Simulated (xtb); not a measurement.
**C3H5B (charge +1): geometry relaxation (part 1 of 3)**

System: C3H5B, charge +1, multiplicity 2.
Method: GFN2-xTB, ALPB solvent water (xtb 6.7.1).

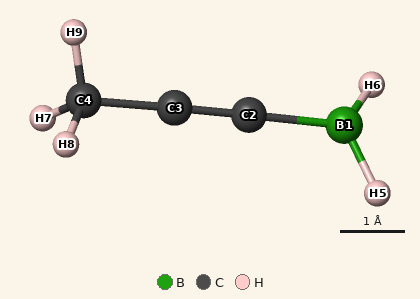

Figure 1. The input geometry (ball-and-stick view, seen at a tilt; atoms are numbered from 1 in the order of the input).

Summary

| quantity | value |
| --- | --- |
| outcome | converged |
| electrons treated | 19 |
| total energy | −9.720647 hartree |
| dispersion energy | −0.002556 hartree |
| solvation energy | −0.088229 hartree |
| basis functions | 21 |
| hardware | 1 thread of Arm Neoverse V1, 24 GiB of memory available, shared host |
| peak memory | 0.079 GiB |

The input
```python
import subprocess
from rdkit import Chem
from rdkit.Chem import AllChem

m = Chem.AddHs(Chem.MolFromSmiles("BC#CC"))
AllChem.EmbedMolecule(m, randomSeed=385)
Chem.MolToXYZFile(m, "conf.xyz")
run = subprocess.run(["xtb", "conf.xyz", "--alpb", "water", "reference", "-o", "loose", "--gfn", "2", "--chrg", "1", "-u", "1", "--pop", "--molden"], capture_output=True, text=True)
print(run.stdout)
```

File conf.xyz
```
9

B     -2.329784   -0.003176    0.354124
C     -0.787044   -0.014537    0.186437
C      0.410997   -0.018199    0.037346
C      1.871887   -0.003147   -0.153174
H     -2.934000    1.020625    0.199091
H     -2.943632   -0.967381   -0.016348
H      2.153973   -0.126776   -1.225617
H      2.299434    0.969637    0.162130
H      2.258169   -0.857045    0.456012
```

Command:
```bash
python job.py
```

Log
```
* xtb version 6.7.1
   ID    Z sym.   atoms
    1    5 B      1
    2    6 C      2-4
    3    1 H      5-9

           -------------------------------------------------
          |                Calculation Setup                |
           -------------------------------------------------

          program call               : xtb conf.xyz --alpb water reference -o loose --gfn 2 --chrg 1 -u 1 --pop --molden
          coordinate file            : conf.xyz
          omp threads                :                     1

           -------------------------------------------------
          |                 G F N 2 - x T B                 |
           -------------------------------------------------

      * Hamiltonian:
        H0-scaling (s, p, d)           1.850000    2.230000    2.230000
        zeta-weighting                 0.500000
      * Dispersion:
        s8                             2.700000
        a1                             0.520000
        a2                             5.000000
        s9                             5.000000
      * Repulsion:
        kExp                           1.500000    1.000000
        rExp                           1.000000
      * Coulomb:
        alpha                          2.000000
        third order                    shell-resolved
        anisotropic                    true
        a3                             3.000000
        a5                             4.000000
        cn-shift                       1.200000
        cn-exp                         4.000000
        max-rad                        5.000000

      * Solvation model:               ALPB
        Solvent                        water
        Parameter file                 internal GFN2-xTB/ALPB
        Dielectric constant                8.0200E+01
        Reference state                gsolv=reference [X=1]
        Free energy shift                  2.8945E-03 Eh       1.8164E+00 kcal/mol
        Temperature                        2.9815E+02 K
        Density                            1.0000E+00 kg/L
        Solvent mass                       1.8000E+01 g/mol
        Interaction kernel             P16
        Born radius scaling (c1)           1.4744E+00
        Born radii integrator          GBOBC
        Born offset                        0.0000E+00 a0       0.0000E+00 AA
        H-bond correction              true
        Ion screening                  false
        Surface tension                    1.0000E-05 Eh       1.5569E+01 dyn/cm
        Grid points                               230 per atom

          ...................................................
          :                      SETUP                      :
          :.................................................:
          :  # basis functions                  21          :
          :  # atomic orbitals                  21          :
          :  # shells                           13          :
          :  # electrons                        19          :
          :  max. iterations                   250          :
          :  Hamiltonian                  GFN2-xTB          :
          :  restarted?                      false          :
          :  GBSA solvation                   true          :
          :  PC potential                    false          :
          :  electronic temp.          300.0000000     K    :
          :  accuracy                    1.0000000          :
          :  -> integral cutoff          0.2500000E+02      :
          :  -> integral neglect         0.1000000E-07      :
          :  -> SCF convergence          0.1000000E-05 Eh   :
          :  -> wf. convergence          0.1000000E-03 e    :
          :  Broyden damping             0.4000000          :
          :  net charge                          1          :
          :  unpaired electrons                  1          :
          ...................................................

 iter      E             dE          RMSdq      gap      omega  full diag
   1     -9.8597692 -0.985977E+01  0.113E+01    3.04       0.0  T
   2     -9.8828791 -0.231099E-01  0.727E+00    2.57       1.0  T
   3     -9.7936964  0.891827E-01  0.374E+00    3.12       1.0  T
   4     -9.8984808 -0.104784E+00  0.790E-01    2.71       1.0  T
   5     -9.9007150 -0.223416E-02  0.535E-01    2.91       1.0  T
   6     -9.9017216 -0.100658E-02  0.360E-01    2.80       1.0  T
   7     -9.9026967 -0.975078E-03  0.808E-02    2.86       1.0  T
   8     -9.9026976 -0.955904E-06  0.709E-02    2.82       1.0  T
   9     -9.9027445 -0.468557E-04  0.248E-02    2.85       1.3  T
  10     -9.9027509 -0.640456E-05  0.706E-03    2.84       4.7  T
  11     -9.9027512 -0.344573E-06  0.320E-03    2.84      10.4  T
  12     -9.9027513 -0.867482E-07  0.628E-04    2.84      53.1  T
  13     -9.9027513 -0.310867E-08  0.346E-04    2.84      96.4  T

   *** convergence criteria satisfied after 13 iterations ***

         #    Occupation            Energy/Eh            Energy/eV
      -------------------------------------------------------------
         1        2.0000           -0.6784209             -18.4608
       ...           ...                  ...                  ...
         4        2.0000           -0.5340452             -14.5321
         5        2.0000           -0.5306518             -14.4398
         6        2.0000           -0.5264285             -14.3248
         7        2.0000           -0.4957579             -13.4903
         8        2.0000           -0.4873430             -13.2613
         9        2.0000           -0.4681560             -12.7392
        10        1.0000           -0.4457970             -12.1308 (HOMO)
        11                         -0.3414213              -9.2905 (LUMO)
        12                         -0.2194928              -5.9727
        13                         -0.1831975              -4.9851
        14                          0.0086655               0.2358
        15                          0.1157112               3.1487
       ...                                ...                  ...
        21                          1.2514104              34.0526
      -------------------------------------------------------------
                  HL-Gap            0.1043758 Eh            2.8402 eV
             Fermi-level           -0.4252928 Eh          -11.5728 eV

 SCC (total)                   0 d,  0 h,  0 min,  0.004 sec
 SCC setup                      ...        0 min,  0.000 sec (  6.933%)
 Dispersion                     ...        0 min,  0.000 sec (  1.228%)
 classical contributions        ...        0 min,  0.000 sec (  0.200%)
 integral evaluation            ...        0 min,  0.000 sec (  8.493%)
 iterations                     ...        0 min,  0.002 sec ( 59.017%)
 molecular gradient             ...        0 min,  0.001 sec ( 18.684%)
 printout                       ...        0 min,  0.000 sec (  5.110%)

         :::::::::::::::::::::::::::::::::::::::::::::::::::::
         ::                     SUMMARY                     ::
         :::::::::::::::::::::::::::::::::::::::::::::::::::::
         :: total energy              -9.701806909587 Eh    ::
         :: w/o Gsasa/hb/shift        -9.696708630054 Eh    ::
         :: gradient norm              0.158643491305 Eh/a0 ::
         :: HOMO-LUMO gap              2.840209032868 eV    ::
         ::.................................................::
         :: SCC energy                -9.902752795527 Eh    ::
         :: -> isotropic ES            0.108113424162 Eh    ::
         :: -> anisotropic ES         -0.020056311586 Eh    ::
         :: -> anisotropic XC          0.012349859583 Eh    ::
         :: -> dispersion             -0.002535458243 Eh    ::
         :: -> Gsolv                  -0.086490655417 Eh    ::
         ::    -> Gelec               -0.081392375884 Eh    ::
         ::    -> Gsasa               -0.001925729615 Eh    ::
         ::    -> Ghb                 -0.006067099078 Eh    ::
         ::    -> Gshift               0.002894549160 Eh    ::
         :: repulsion energy           0.200945885940 Eh    ::
         :: add. restraining           0.000000000000 Eh    ::
         :: total charge               1.000000000000 e     ::
         :::::::::::::::::::::::::::::::::::::::::::::::::::::

      -----------------------------------------------------------
     |                   =====================                   |
     |                        A N C O P T                        |
     |                   =====================                   |
     |               Approximate Normal Coordinate               |
     |                Rational Function Optimizer                |
      -----------------------------------------------------------

          ...................................................
          :                      SETUP                      :
          :.................................................:
          :   optimization level             loose          :
          :   max. optcycles                   200          :
          :   ANC micro-cycles                  20          :
          :   degrees of freedom                21          :
          :.................................................:
          :   RF solver                   davidson          :
          :   write xtbopt.log                true          :
          :   linear?                        false          :
          :   energy convergence         0.5000000E-04 Eh   :
          :   grad. convergence          0.4000000E-02 Eh/α :
          :   maximum RF displ.          1.0000000          :
          :   Hlow (freq-cutoff)         0.1000000E-01      :
          :   Hmax (freq-cutoff)         5.0000000          :
          :   S6 in model hess.         20.0000000          :
          ...................................................

generating ANC from exact Hessian ...
Using Lindh-Hessian (1995)
 Shifting diagonal of input Hessian by    9.8848916907294995E-003
 Lowest  eigenvalues of input Hessian
    0.000000    0.000000    0.000000    0.000000    0.000000    0.000000
    0.010000    0.010147    0.011603    0.020753    0.045951    0.047136
    0.067877    0.085017    0.097199    0.101539    0.109831    0.175537
 Highest eigenvalues
    0.695475    0.756748    0.997936    1.029298    1.111751    2.396719

........................................................................
.............................. CYCLE    1 ..............................
........................................................................

 iter      E             dE          RMSdq      gap      omega  full diag
   1     -9.9027513 -0.990275E+01  0.101E-05    2.84       0.0  T
   2     -9.9027513  0.140332E-11  0.169E-05    2.84    1967.1  T
   3     -9.9027513 -0.270539E-11  0.442E-06    2.84    7534.8  T
     SCC iter.                  ...        0 min,  0.001 sec
     gradient                   ...        0 min,  0.001 sec
 * total energy  :    -9.7018069 Eh     change       -0.1488996E-08 Eh
   gradient norm :     0.1586382 Eh/α   predicted     0.0000000E+00 (-100.00%)
   displ. norm   :     0.4260003 α      lambda       -0.2592710E-01
   maximum displ.:     0.3209887 α      in ANC's #4, #6, #13, ...

........................................................................
.............................. CYCLE    2 ..............................
........................................................................

 iter      E             dE          RMSdq      gap      omega  full diag
   1     -9.9188126 -0.991881E+01  0.145E+00    2.70       0.0  T
   2     -9.9161941  0.261846E-02  0.107E+00    2.86       1.0  T
   3     -9.9148817  0.131243E-02  0.894E-01    2.67       1.0  T
   4     -9.9212071 -0.632545E-02  0.751E-02    2.79       1.0  T
   5     -9.9212389 -0.317639E-04  0.410E-02    2.78       1.0  T
   6     -9.9212403 -0.135968E-05  0.219E-02    2.78       1.5  T
   7     -9.9212412 -0.970100E-06  0.117E-02    2.78       2.8  T
   8     -9.9212421 -0.875207E-06  0.205E-03    2.78      16.2  T
   9     -9.9212421 -0.271880E-08  0.916E-04    2.78      36.4  T
  10     -9.9212421 -0.372021E-08  0.833E-05    2.78     400.4  T
     SCC iter.                  ...        0 min,  0.001 sec
     gradient                   ...        0 min,  0.001 sec
 * total energy  :    -9.7172928 Eh     change       -0.1548589E-01 Eh
   gradient norm :     0.0471605 Eh/α   predicted    -0.1531612E-01 (  -1.10%)
   displ. norm   :     0.3959034 α      lambda       -0.1057011E-01
   maximum displ.:     0.2502803 α      in ANC's #4, #13, #8, ...

........................................................................
.............................. CYCLE    3 ..............................
........................................................................

 iter      E             dE          RMSdq      gap      omega  full diag
   1     -9.9488856 -0.994889E+01  0.103E+00    2.52       0.0  T
   2     -9.9467952  0.209040E-02  0.820E-01    2.64       1.0  T
   3     -9.9494287 -0.263356E-02  0.550E-01    2.55       1.0  T
   4     -9.9512537 -0.182498E-02  0.652E-02    2.59       1.0  T
   5     -9.9512778 -0.240793E-04  0.297E-02    2.60       1.1  T
   6     -9.9512794 -0.161693E-05  0.143E-02    2.59       2.3  T
   7     -9.9512805 -0.111323E-05  0.560E-03    2.59       6.0  T
   8     -9.9512806 -0.630606E-07  0.161E-03    2.59      20.8  T
   9     -9.9512806 -0.968329E-08  0.453E-04    2.59      73.6  T
  10     -9.9512806 -0.129210E-08  0.677E-05    2.59     492.4  T
     SCC iter.                  ...        0 min,  0.001 sec
     gradient                   ...        0 min,  0.001 sec
 * total energy  :    -9.7174710 Eh     change       -0.1782441E-03 Eh
   gradient norm :     0.0674907 Eh/α   predicted    -0.6113441E-02 (3329.81%)
   displ. norm   :     0.2020684 α      lambda       -0.5981392E-02
   maximum displ.:     0.1681758 α      in ANC's #4, #13, #8, ...

........................................................................
.............................. CYCLE    4 ..............................
........................................................................

 iter      E             dE          RMSdq      gap      omega  full diag
   1     -9.9419639 -0.994196E+01  0.608E-01    2.75       0.0  T
   2     -9.9414729  0.491065E-03  0.455E-01    2.68       1.0  T
   3     -9.9415919 -0.119030E-03  0.349E-01    2.75       1.0  T
   4     -9.9425120 -0.920070E-03  0.323E-02    2.71       1.0  T
   5     -9.9425154 -0.342572E-05  0.203E-02    2.71       1.6  T
   6     -9.9425166 -0.124888E-05  0.838E-03    2.71       4.0  T
   7     -9.9425169 -0.307800E-06  0.310E-03    2.71      10.8  T
   8     -9.9425170 -0.447860E-07  0.937E-04    2.71      35.6  T
   9     -9.9425170 -0.426480E-08  0.196E-04    2.71     170.1  T
     SCC iter.                  ...        0 min,  0.001 sec
     gradient                   ...        0 min,  0.001 sec
 * total energy  :    -9.7204571 Eh     change       -0.2986063E-02 Eh
   gradient norm :     0.0064278 Eh/α   predicted    -0.3112809E-02 (   4.24%)
   displ. norm   :     0.0369423 α      lambda       -0.1385783E-03
   maximum displ.:     0.0287487 α      in ANC's #4, #14, #12, ...

........................................................................
.............................. CYCLE    5 ..............................
........................................................................

 iter      E             dE          RMSdq      gap      omega  full diag
   1     -9.9425195 -0.994252E+01  0.126E-01    2.71       0.0  T
   2     -9.9425185  0.954369E-06  0.784E-02    2.71       1.0  T
   3     -9.9424750  0.435745E-04  0.618E-02    2.70       1.0  T
   4     -9.9425215 -0.465518E-04  0.707E-03    2.71       4.7  T
   5     -9.9425219 -0.344613E-06  0.295E-03    2.71      11.3  T
   6     -9.9425219 -0.859713E-08  0.110E-03    2.71      30.4  T
   7     -9.9425219 -0.670728E-08  0.154E-04    2.71     216.1  T
   8     -9.9425219 -0.850076E-10  0.492E-05    2.71     678.0  T
     SCC iter.                  ...        0 min,  0.001 sec
     gradient                   ...        0 min,  0.001 sec
 * total energy  :    -9.7205596 Eh     change       -0.1024490E-03 Eh
   gradient norm :     0.0041026 Eh/α   predicted    -0.6938374E-04 ( -32.27%)
   displ. norm   :     0.0769237 α      lambda       -0.1211880E-03
   maximum displ.:     0.0617086 α      in ANC's #3, #4, #12, ...

........................................................................
.............................. CYCLE    6 ..............................
........................................................................
```

Time and hardware: the xtb run behind this (9 atoms in its input) took 0.27 s (wall time) on one thread of Arm Neoverse V1. The machine was shared, so the time is rough.
